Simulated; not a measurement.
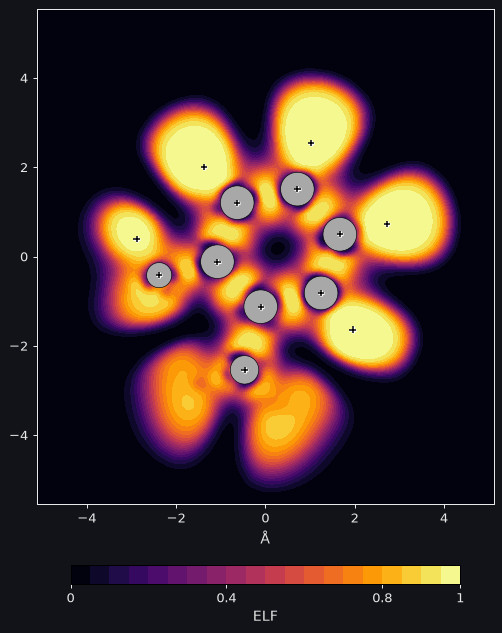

The ELF on a plane through atoms (crosses mark nuclei in the plane; grey discs cover the cores).

Theory: RKS PBE0-D4/def2-TZVPP.

Candidates:
A. C₆H₅NO₃ (SMILES O=[N+]([O-])c1ccccc1O)
B. CH₅GaN₂ (SMILES N=[CH][GaH][NH2])
C. CH₇GaSiZn

Question: Which candidate gave the map?

Answer: Candidate A: C₆H₅NO₃ on the plane of atoms C4, C9 and C8, which holds N, C, O and H. C–O (1.34 Å): the ELF peaks at about 0.85 between the atoms: a shared but strongly polarised pair. C–C (1.38 Å): the ELF peaks at about 0.95 between the atoms; localised, covalent bonding.

Run times: 3 timed runs behind this (PBE0-D4/def2-TZVPP single point) took 3 to 15 s of wall time each, on 2 threads of AMD EPYC 7R13, plus one NVIDIA H100 GPU for 2 of the runs. Shared hosts and GPUs; development build.
